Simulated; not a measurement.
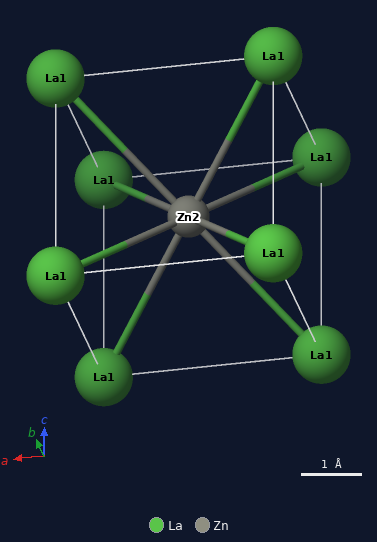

The structure (ball-and-stick view of the cell of the calculation, seen at an oblique angle; atoms are numbered from 1 in the order of the input).

Run report: LaZn, single-point calculation (part 1 of 2)

- system: LaZn (2 atoms in the cell)
- method: DFT, r2SCAN, plane waves, PAW, spin-polarised

The structure was built on a prototype by a generator; it need not be a known phase. Figures and captions count atoms from 1; the log counts them from 0 in places.

### The program's output
```
Engine: dft, aarch64-unknown-linux-gnu
Pseudopotentials: kind: paw
Pseudopotential: La, paw, valence charge 11, recommended cutoff 500 eV (meta_gga), La.paw
Pseudopotential: Zn, paw, valence charge 12, recommended cutoff 500 eV (meta_gga), Zn.paw
Functional definition: r2SCAN
  parameter k0 = 0.174
  parameter k1 = 0.065
  parameter a1 = 4.9479
  exchange = r2scan_x(k0 = k0, k1 = k1, a1 = a1)
  correlation = r2scan_c
Crystal: 2 atoms, lattice volume = 52.921 Å³
Basis set: ecut = 500 eV, 1357 PW (Γ), exchange–correlation on 120×120×120 points (64 copies of the dense FFT grid, shifted against one another)
Bands: 17, of which v1, the nominal top of the filled ones, is band 12 counted from 1 (11 counted from 0)
Symmetry: 48 space group operations
Space group: Pm-3m (ITA 221), of the structure as read, at distance tolerance 3.8e-5 Å
Magnetic group: BNS 221.92 (UNI 1594), of the structure as read, at distance tolerance 3.8e-5 Å
k-points: 56 of 1000
Non-local potential: La, projectors of the file, l = 0: 3, l = 1: 2, l = 2: 2, l = 3: 3
Non-local potential: Zn, projectors of the file, l = 0: 2, l = 1: 2, l = 2: 3, l = 3: 1
PAW form: soft (Blöchl's): semilocal exchange-correlation on the pseudo side does not see the compensation charge
PAW frozen core: La, regenerated for the run's functional (the file was generated under x = pbe(κ = 0.804, μ = 0.2195149727645171), c = pbe(β = 0.06672455060314922))
PAW frozen core: Zn, regenerated for the run's functional (the file was generated under x = pbe(κ = 0.804, μ = 0.2195149727645171), c = pbe(β = 0.06672455060314922))
PAW one-centre angular grid: La, 974 points (default); XC on 160 Gauss nodes
PAW one-centre angular grid: Zn, 590 points (default); XC on 261 of its mesh's 2673 points in the sphere
Initial density: superposition of atomic densities (chi_scale 0.1, normalization cell)
Starting moments: Σ|m| = 3 μB on 2 of 2 sites
Initial wavefunctions: pseudopotential atomic-orbital guess
Functional: x = r2scan, c = r2scan; τ floored in thin density (d = 2e-4 eV/Å³)
iter 1 solved again at ethr=2.71e-3 eV; its pass at ethr=3.10e-3 eV (dr2=6.23e-1 eV) is discarded
SCF iter   1: F=—  HF=-9590.001185 eV  |F-HF|=—  |Δ(HF+E_count)|=         —  Δρ=1.32e-1 (↑1.32e-1 ↓1.05e-1)  dr2=6.24e-1  dr2_τ=1.71e-2  dr2_m=6.76e0  M=0.797 μB ∫|m|=0.797 μB  β_m=0.41  ethr=2.71e-3  ⟨swp⟩=1.2  Hψ=11446  notcnv=0
Mixer restart at iter 1: flushing history
preconditioner: auto → Kerker (q_TF=auto, 2.375 Å⁻¹)  [metal: Δε(μ)=0.008 eV  Ē_g=10.497 eV  σ=0.050 eV  W_gap=0.09  n_scr=18 (ndim 8)  ℏωp=23.4 eV  f_vac=0.000  D(μ)=0.86/eV (n_scr^D=6)]
spin=Collinear: Kerker preconditioning applied to the charge; magnetization (m = ρ↑ − ρ↓) channel mixes plain (no charge-response kernel on spin).
SCF iter   2: F=—  HF=-9590.441174 eV  |F-HF|=—  |Δ(HF+E_count)|=   4.40e-1  Δρ=7.76e-2 (↑7.76e-2 ↓6.92e-2)  dr2=2.06e-1  dr2_τ=2.35e-3  dr2_m=2.58e0  M=0.735 μB ∫|m|=0.735 μB  β_m=1.00  ethr=2.71e-3  ⟨swp⟩=2.9  Hψ=3467  notcnv=0  κ⁻¹=1.0e0(r=1)
SCF iter   3: F=—  HF=-9590.781448 eV  |F-HF|=—  |Δ(HF+E_count)|=         —  Δρ=4.45e-3 (↑4.45e-3 ↓4.06e-3)  dr2=3.15e-2  dr2_τ=1.94e-4  dr2_m=1.13e-3  M=0.500 μB ∫|m|=0.504 μB  β_m=1.00  ethr=8.98e-4  ⟨swp⟩=3.3  Hψ=4376  notcnv=0  defer=118
Mixer restart at iter 3: flushing history
SCF iter   4: F=—  HF=-9590.893596 eV  |F-HF|=—  |Δ(HF+E_count)|=   1.12e-1  Δρ=3.34e-3 (↑3.05e-3 ↓3.34e-3)  dr2=2.03e-2  dr2_τ=7.88e-5  dr2_m=4.40e-4  M=0.413 μB ∫|m|=0.422 μB  β_m=1.00  ethr=1.37e-4  ⟨swp⟩=2.8  Hψ=3162  notcnv=0  defer=114  κ⁻¹=1.0e0(r=1)
SCF iter   5: F=—  HF=-9590.992954 eV  |F-HF|=—  |Δ(HF+E_count)|=   9.94e-2  Δρ=1.75e-3 (↑1.31e-3 ↓1.75e-3)  dr2=3.09e-3  dr2_τ=1.44e-5  dr2_m=2.85e-4  M=0.209 μB ∫|m|=0.231 μB  β_m=1.00  ethr=8.81e-5  ⟨swp⟩=2.6  Hψ=3660  notcnv=0  defer=114  κ⁻¹=9.6e-2(r=2)
SCF iter   6: F=—  HF=-9590.997992 eV  |F-HF|=—  |Δ(HF+E_count)|=   5.04e-3  Δρ=1.05e-3 (↑9.37e-4 ↓1.05e-3)  dr2=9.15e-4  dr2_τ=3.76e-6  dr2_m=1.01e-4  M=0.112 μB ∫|m|=0.129 μB  β_m=1.00  ethr=1.34e-5  ⟨swp⟩=2.3  Hψ=4201  notcnv=0  defer=108  κ⁻¹=6.7e-3(r=3)
SCF iter   7: F=—  HF=-9591.001293 eV  |F-HF|=—  |Δ(HF+E_count)|=   3.30e-3  Δρ=7.02e-4 (↑7.02e-4 ↓5.81e-4)  dr2=2.52e-4  dr2_τ=5.79e-6  dr2_m=1.22e-4  M=0.052 μB ∫|m|=0.052 μB  β_m=0.56  ethr=3.98e-6  ⟨swp⟩=2.0  Hψ=3808  notcnv=0  defer=108  κ⁻¹=4.7e-3(r=4)
SCF iter   8: F=—  HF=-9591.001445 eV  |F-HF|=—  |Δ(HF+E_count)|=   1.52e-4  Δρ=3.89e-4 (↑3.89e-4 ↓3.20e-4)  dr2=3.22e-5  dr2_τ=3.11e-7  dr2_m=5.39e-5  M=0.016 μB ∫|m|=0.018 μB  β_m=1.00  ethr=1.10e-6  ⟨swp⟩=2.1  Hψ=3674  notcnv=0  defer=108  κ⁻¹=1.3e-3(r=5)
SCF iter   9: F=—  HF=-9591.001578 eV  |F-HF|=—  |Δ(HF+E_count)|=   1.32e-4  Δρ=1.48e-4 (↑1.48e-4 ↓1.02e-4)  dr2=1.27e-5  dr2_τ=1.33e-7  dr2_m=3.76e-6  M=0.004 μB ∫|m|=0.005 μB  β_m=1.00  ethr=1.40e-7  ⟨swp⟩=2.0  Hψ=3311  notcnv=0  defer=108  κ⁻¹=4.0e-4(r=6)
SCF iter  10: F=—  HF=-9591.001553 eV  |F-HF|=—  |Δ(HF+E_count)|=   2.44e-5  Δρ=7.28e-5 (↑6.42e-5 ↓7.28e-5)  dr2=3.73e-6  dr2_τ=1.84e-8  dr2_m=9.53e-8  M=-0.003 μB ∫|m|=0.003 μB  β_m=0.87  ethr=5.51e-8  ⟨swp⟩=2.0  Hψ=3224  notcnv=0  defer=108  κ⁻¹=1.4e-4(r=7)
SCF iter  11: F=—  HF=-9591.001547 eV  |F-HF|=—  |Δ(HF+E_count)|=   6.05e-6  Δρ=6.15e-5 (↑4.39e-5 ↓6.15e-5)  dr2=1.49e-6  dr2_τ=1.37e-8  dr2_m=4.77e-7  M=-0.003 μB ∫|m|=0.004 μB  β_m=1.00  ethr=1.62e-8  ⟨swp⟩=2.0  Hψ=3212  notcnv=0  defer=108  κ⁻¹=1.3e-5(r=8)
SCF iter  12: F=—  HF=-9591.001556 eV  |F-HF|=—  |Δ(HF+E_count)|=   8.93e-6  Δρ=1.30e-5 (↑9.57e-6 ↓1.30e-5)  dr2=7.82e-8  dr2_τ=2.46e-9  dr2_m=3.85e-8  M=0.000 μB ∫|m|=0.000 μB  β_m=0.91  ethr=6.50e-9  ⟨swp⟩=2.2  Hψ=3245  notcnv=0  defer=108  κ⁻¹=3.1e-6(r=8)
SCF iter  13: F=—  HF=-9591.001557 eV  |F-HF|=—  |Δ(HF+E_count)|=   5.12e-7  Δρ=5.04e-6 (↑4.95e-6 ↓5.04e-6)  dr2=1.43e-8  dr2_τ=1.89e-10  dr2_m=5.65e-9  M=0.000 μB ∫|m|=0.000 μB  β_m=1.00  ethr=3.40e-10  ⟨swp⟩=2.0  Hψ=3226  notcnv=0  defer=108  κ⁻¹=5.4e-6(r=8)
SCF iter  14: F=—  HF=-9591.001556 eV  |F-HF|=—  |Δ(HF+E_count)|=   4.92e-7  Δρ=2.67e-6 (↑2.67e-6 ↓2.15e-6)  dr2=2.96e-9  dr2_τ=3.06e-11  dr2_m=3.84e-10  M=0.000 μB ∫|m|=0.000 μB  β_m=1.00  ethr=6.23e-11  ⟨swp⟩=2.0  Hψ=3219  notcnv=0  defer=108  κ⁻¹=5.8e-6(r=8)
SCF iter  15: F=—  HF=-9591.001556 eV  |F-HF|=—  |Δ(HF+E_count)|=   1.35e-7  Δρ=1.38e-6 (↑1.37e-6 ↓1.38e-6)  dr2=1.59e-9  dr2_τ=8.08e-12  dr2_m=5.30e-11  M=0.000 μB ∫|m|=0.000 μB  β_m=0.91  ethr=1.29e-11  ⟨swp⟩=2.0  Hψ=3206  notcnv=0  defer=108  κ⁻¹=5.0e-7(r=8)
SCF iter  16: F=—  HF=-9591.001556 eV  |F-HF|=—  |Δ(HF+E_count)|=   1.20e-8  Δρ=6.77e-7 (↑3.61e-7 ↓6.77e-7)  dr2=2.64e-10  dr2_τ=1.97e-12  dr2_m=3.66e-11  M=0.000 μB ∫|m|=0.000 μB  β_m=1.00  ethr=6.92e-12  ⟨swp⟩=9.4  Hψ=12609  notcnv=0  κ⁻¹=5.4e-7(r=8)
SCF iter  17: F=-9591.001556 eV  HF=-9591.001556 eV  |F-HF|=3.49e-10  |Δ(HF+E_count)|=  6.58e-10  Δρ=3.31e-7 (↑1.97e-7 ↓3.31e-7)  dr2=4.01e-11  dr2_τ=5.35e-13  dr2_m=1.87e-11  M=-0.000 μB ∫|m|=0.000 μB  ethr=1.15e-12  ⟨swp⟩=6.0  Hψ=8847  notcnv=0
SCF 1 converged in 17 iterations: F = -9591.001556 eV  dr2 = 4.01e-11
  greatest PAW one-centre occupation: 0.982 electrons in one spin orbital (limit 2), on the Zn atom at site 1 (counted from 0), in its partial waves of l = 2
```

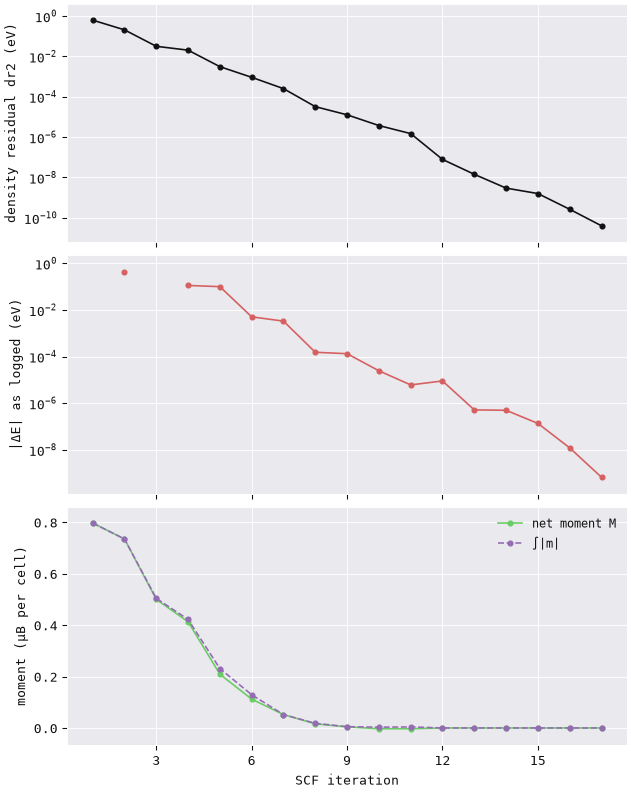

Convergence of the self-consistent field: density residual dr2, size of the energy change and magnetic moment against the SCF iteration. The residual falls at every step. The net moment goes from 0.8 to 0.0 μB per cell, and ∫|m| falls to zero.

```
the search or the solves at the SCF's close seem to have found levels that the self-consistency loop had missed (the run counts 1). By its estimate they hold under 1e-12 electrons; where the run keeps them, the occupations were computed again with them
WARN: the starting moments were not kept: the SCF closed with an absolute magnetisation of 2.7e-5 μB, where they sum to 3 μB in size (2 sites). That is at most 0.1 of that sum. Measured as dr2_m measures the in/out step, that magnetisation stands 4.5e-11 eV from none, at or under the dr2_threshold of 1.0e-7 eV: it is no larger than a step whose dr2_m would equal this threshold. The system may hold no moment; this SCF shows only that its start led to no more than that. To try another start: raise the starting moments (crystal.atoms[].spin, magnetization.per_species, magnetization.initial_magnetization, or on a non-collinear deck that types none of these the spinor_matrix: blocks that start its atoms; where the total moment is fixed, keep their sum and leave initial_magnetization as it is; typed ones take the place of any that the run laid by itself, positive ones on a crystal's lanthanoids without a Hubbard term where scf.initial_density.shell_occupations: [] is typed) or, if the notice of its spin-set hold's release reads "site moments contracting" or "site moments show no strong build", lengthen the hold (scf.mixing.spin_hold: { on: { confirm: 4 } }). Each may lead to a state that holds a moment. A second SCF, from the converged charge density, with the starting moments and any scf.initial_density.shell_occupations laid on it anew, would have followed, and was not run: the deck does not ask for one (magnetization.retry_lost_moments is false, the default). To let it run, set magnetization.retry_lost_moments: true and run the deck again, where that key's refused combinations let it; where memory then withholds it, that run's warning says so.
this state was not tested for a lower state beside it, because the mixer in use, unlike msr1, does not test its closes by its own steps (another_mixer; see scf.mixing.algorithm and scf.lower_state_search)
SCF converged after 17 iterations
Magnetization: -0.0000 μB (11.5000 up, 11.5000 down)
Absolute magnetization: 0.0000 μB (∫|ρ↑−ρ↓|, with the PAW one-centre terms)
Spin contamination: 0.0000 ħ² per cell (⟨S²⟩ above its minimum at these occupations)
Per-site moments (μB) at R_I (Å): [(-1.2018960152110539e-6, 1.341209469704815), (-6.214545610805804e-6, 1.341209469704815)]
Free energy (F): -9591.001556 eV
Harris-Foulkes:  -9591.001556 eV  (|F-HF|=3.49e-10)
Internal energy: -9590.999286 eV  (E = F + TS)
E sigma→0 (E₀):  -9591.000421 eV
Entropy (-TS):   -0.002270 eV (-1.135 meV/atom)
Fermi energy:    10.806814 eV
--- Per-component energies (eV) ---
  E_band       = -6.909817
  E_kinetic    = 322.092996
  E_local      = -2097.371332  (includes V_loc(G=0)·N_el)
  E_nonlocal   = 705.844984
  E_hartree    = 864.736703
  E_xc         = -256.272666
  E_vxc        = -214.628750  (∫ρ·V_xc dr)
  E_paw        = -7282.033624  (= ΣΔE_a)
  E_vpaw       = -463.832282  (= ΣTr[D̂ρ^β])
  E_aug_tail   = -0.000036  (compensation charges beyond the density's cutoff)
  E_vtau       = 11.511140  (kinetic-family band-sum trace: ∫τ·v_τ [+ j·A + Jᵃ·Aᵃ] dr)
  E_ewald      = -1847.882204
  E_core_change = -0.114106  (= ΣΔE_core)
  E_smearing   = -0.002270  (= −TS)
  E_closure    = 0.000000  (closes the sum)
  Σ components = -9591.001556   (vs F -9591.001556, Δ=0.00e0)
```

Run time: the run behind this (2 atoms in its input) took 29 s of wall time on 2 threads of Arm Neoverse N1, with a peak memory of 0.55 GiB. Command: `dft run input.yaml --threads 2 --pin off --max-ram 2662MiB --backend cpu --events-out ev --progress --plain --runs-dir out`. The host was shared with other jobs. The program was a development build.
